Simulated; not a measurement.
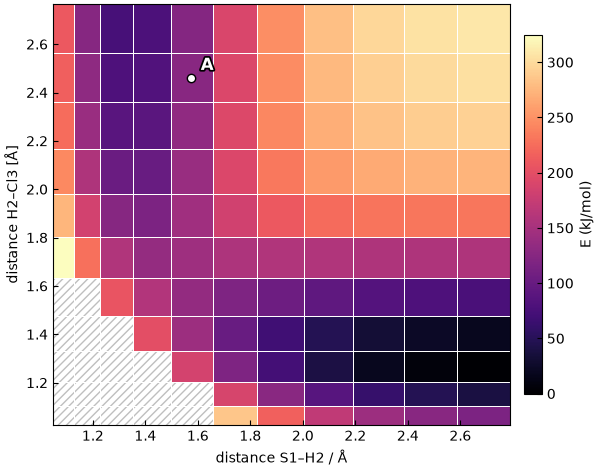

The system S + HCl, spin multiplicity 3. Coordinates scanned: (1) distance S1–H2; (2) distance H2–Cl3. Nothing is relaxed (the angle S1–H2–Cl3 is fixed at 120 degrees). Grid: 11 × 11 points. At 19 points there is no value. Points are written as (first, second). Energies are in kJ/mol, from the lowest grid point. In part of the range the unrestricted reference is strongly spin-contaminated. Method: UHF/def2-SVPD.

In the figure: one coloured cell a grid point, hatched blanks where no value was computed, the point A.

Is A at rest? If not, where is it pushed?

Answer. A, at (1.574 Å, 2.459 Å), is not a stationary point. The computed force is 370 kJ/mol for each Å towards smaller values of distance S1–H2 and 22 kJ/mol for each Å towards larger values of distance H2–Cl3.

Cost: the run behind this (3 atoms in its input) took 15 min of wall time on one thread of Intel Xeon at 2.7 GHz. The host was shared, so the time is rough. The program was a development build.
